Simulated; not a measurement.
Single-point calculation of Zr4S7Cl (part 1 of 2)

System: Zr4S7Cl (slab, 12 atoms in the cell).
Method: DFT PBE+D3(BJ), scalar-relativistic, plane waves, PAW, spin-polarised.

It belongs to a series of runs on one base structure; here: Cl in place of S.

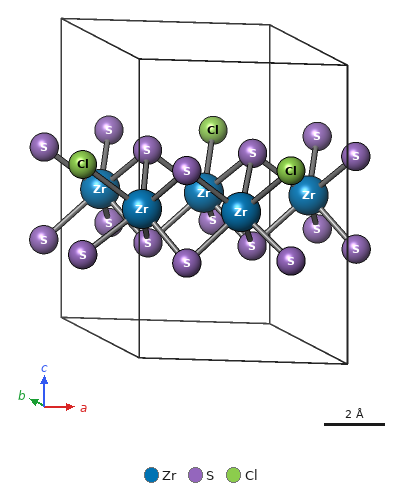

*The structure (ball-and-stick view of the cell of the calculation, with the vacuum cut short, seen slightly off an axis; bonded neighbours outside the cell are drawn too).*

Near neighbours in the crystal (not all of them lie inside the picture): Zr has 1 Cl at 2.74 Å and 5 S at 2.55 to 2.57 Å; Zr has 6 S at 2.58 to 2.59 Å; S has 3 Zr at 2.55 to 2.59 Å; Cl has 3 Zr at 2.74 Å.

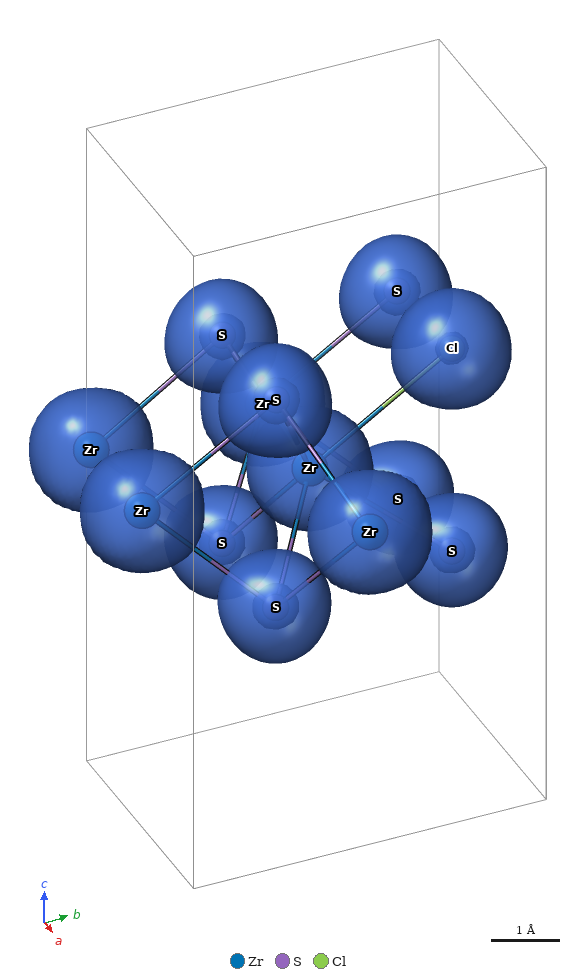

*Isosurface of the valence electron density at 0.8 e/Å³ (blue), seen slightly off an axis. Sticks mark near contacts.*

At this value the density breaks into separate islands; it holds about 50 % of the electrons treated as valence (semicore included). It is pinched off along the Zr–S (2.55 Å) and Zr–Cl (2.74 Å) contacts. On the grid the lowest density along these lines, outside the cores, is 0.45 e/Å³ (Zr–S, 2.55 Å) and 0.26 e/Å³ (Zr–Cl, 2.74 Å). The fields are those of the smooth PAW valence density.

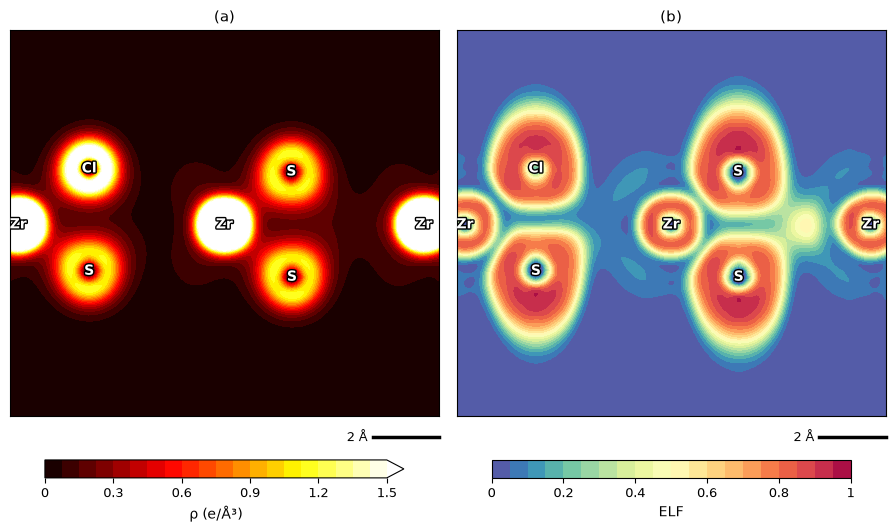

*(a) valence electron density; (b) electron localisation function on the (110) plane of the calculation cell, a cut from vacuum to vacuum.*

Atoms in the plane: Zr, S and Cl. Zr–S (2.56 Å): ρ at the midpoint is about 0.44 e/Å³; the ELF is about 0.40 at the midpoint. Zr–Cl (2.74 Å): the density is about 0.27 e/Å³ at the midpoint; the ELF is about 0.25 at the midpoint (ionic bonding with no shared pair). The density dies away to nearly zero in the vacuum. The strong features right at Zr lie inside the PAW spheres (semicore, d or f shells) and say nothing about bonding.

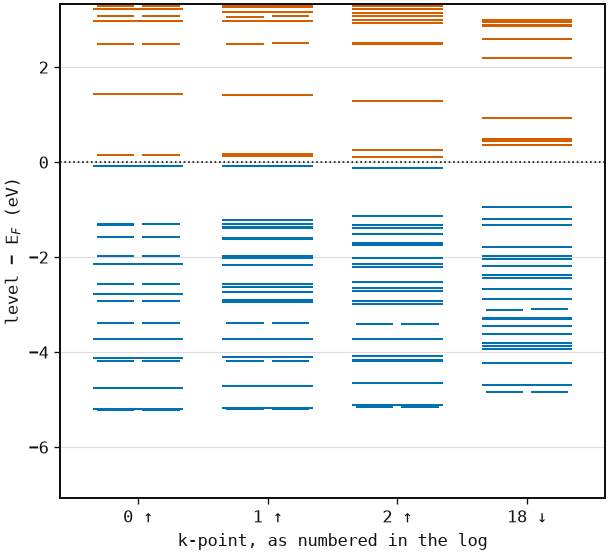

*Kohn–Sham levels near the Fermi level (dotted) at the few k-points that the log prints; levels within 0.02 eV of each other stand side by side.*

Among these points the highest filled and lowest empty levels are 0.19 eV apart; the gap on the full mesh, 0.16 eV, has an edge at a point that isn't printed.

The input that produced these results follows, with the program's output.

Input:
```yaml
crystal:
  lattice:
    - [7.0862793925, 0.0, 0.0]
    - [-3.5431396962, 6.1368979722, 0.0]
    - [0.0, 0.0, 23.1522369528]
  atoms:
    - { symbol: Zr, position: [0.0163601373, 0.0081800687, 0.4987632056], spin: 0.14 }
    - { symbol: Zr, position: [0.0, 0.5, 0.4986729032] }
    - { symbol: Zr, position: [0.4918199313, 0.0081800687, 0.4987632056], spin: 0.14 }
    - { symbol: Zr, position: [0.4918199313, 0.4836398627, 0.4987632056], spin: 0.14 }
    - { symbol: S, position: [0.1651113206, 0.3348886794, 0.5678973356] }
    - { symbol: S, position: [0.1651113206, 0.8302226412, 0.5678973356] }
    - { symbol: S, position: [0.6697773588, 0.3348886794, 0.5678973356] }
    - { symbol: Cl, position: [0.6666666667, 0.8333333333, 0.5721903345] }
    - { symbol: S, position: [0.1665893398, 0.3334106602, 0.4303382932] }
    - { symbol: S, position: [0.1665893398, 0.8331786795, 0.4303382932] }
    - { symbol: S, position: [0.6668213205, 0.3334106602, 0.4303382932] }
    - { symbol: S, position: [0.6666666667, 0.8333333333, 0.4381407133] }
basis:
  ecutwfc: 420.0
  fft_grid_basis: typed
kpoints:
  mp_grid: { grid: [12, 12, 1] }
hamiltonian:
  xc: pbe
  dispersion: d3bj
  pseudopotentials: { kind: paw }
scf:
  occupations: { method: gaussian, width: 0.05 }
output:
  forces: true
  eigenvalues: true
  populations: true
  band_densities:
    - { e_range: [-2.05, -1.25] }
    - { e_range: [-1.25, -0.65] }
    - { e_range: [-0.65, -0.3] }
    - { e_range: [-0.3, 0.0] }
    - { e_range: [0.0, 0.35] }
    - { e_range: [0.35, 0.7] }
    - { e_range: [0.7, 1.3] }
    - { e_range: [1.3, 1.9] }
  band_residual_tolerance: 1.0e-05
  write_potential: true
  elf: true
  write_density: true
  volumetric_format: npy
efield:
  axis: 3
  dipole_correction: true
  ramp_width: 0.04
magnetization:
  spin_polarized: true
checkpoint:
  read: start.run
  write: ck
  compress: false
  write_wavefunctions: false
  write_every: 100000
```

Command:
```bash
dft run input.yaml --threads 4 --pin off --max-ram 8847MiB --backend cpu --events-out ev --progress --plain --runs-dir out
```

Log:
```
Warning: checkpoint.read: spin seed differs: saved 191f6985b5ba…, current 3d51fafc9e73…; the loaded state replaces the seed-built initial guess (but the starting_ns of a DFT+U solve that opens without the state's occupation matrices), so the run may converge into the producing seed's basin, or, where the symmetry group that follows from this deck's starting moments and starting_ns does not hold the saved magnetisation, lose that magnetisation at its first build. Where atoms have moved since the state was saved, this difference can also decide whether moments are moved with them. A self-consistent run of this deck without the state starts from its starting moments and, under a DFT+U term, its starting_ns
Engine: dft, x86_64-unknown-linux-gnu
Pseudopotentials: kind: paw
Pseudopotential: Zr, paw, valence charge 12, recommended cutoff 420 eV (normal), Zr.paw
Pseudopotential: S, paw, valence charge 6, recommended cutoff 420 eV (normal), S.paw
Pseudopotential: Cl, paw, valence charge 7, recommended cutoff 420 eV (normal), Cl.paw
Functional definition: PBE
  parameter kappa = 0.804
  parameter beta = 0.06672455060314922
  exchange = pbe_x(kappa = kappa, mu = beta*pi^2/3)
  correlation = pbe_c(beta = beta)
Crystal: 12 atoms, lattice volume = 1006.839 Å³
Basis set: ecut = 420 eV, 19763 PW (Γ), exchange–correlation on 96×96×320 points (8 copies of the dense FFT grid, shifted against one another)
Bands: 61, of which v1, the nominal top of the filled ones, is band 49 counted from 1 (48 counted from 0)
Symmetry: 6 space group operations
k-points: 19 of 144 (time reversal used)
Non-local potential: Zr, projectors of the file, l = 0: 3, l = 1: 2, l = 2: 2, l = 3: 2
Non-local potential: S, projectors of the file, l = 0: 2, l = 1: 2, l = 2: 2
Non-local potential: Cl, projectors of the file, l = 0: 2, l = 1: 2, l = 2: 2
PAW form: soft (Blöchl's): semilocal exchange-correlation on the pseudo side does not see the compensation charge
PAW one-centre angular grid: Zr, 590 points (default); XC on 64 Gauss nodes
PAW one-centre angular grid: S, 110 points (default); XC on 64 Gauss nodes
PAW one-centre angular grid: Cl, 110 points (default); XC on 64 Gauss nodes
Initial density: read from a saved state, or passed on in memory by an earlier SCF of this step, an earlier step, the calling program or the single point that the run made first
Stability of the state it starts from, as read at its close in the collinear treatment: not read, because the mixer in use, unlike msr1, does not test its closes by its own steps (another_mixer); its run was given moments
Starting moments: Σ|m| = 0.42 μB on 3 of 12 sites; this step starts from the density that it was given
Initial wavefunctions: pseudopotential atomic-orbital guess
Functional: x = pbe(κ = 0.804, μ = 0.2195149727645171), c = pbe(β = 0.06672455060314922)
iter 1 solved again at ethr=1.59e-6 eV; its pass at ethr=3.10e-3 eV (dr2=1.54e-3 eV) is discarded
```

Time and hardware: the run behind this (12 atoms in its input, 3 SCF iterations) needed 69 s of wall time on 4 threads of Intel Xeon Platinum 8259CL (Skylake/Cascade Lake), with a peak memory of 2.8 GiB. The host was shared, and the program was a development build.
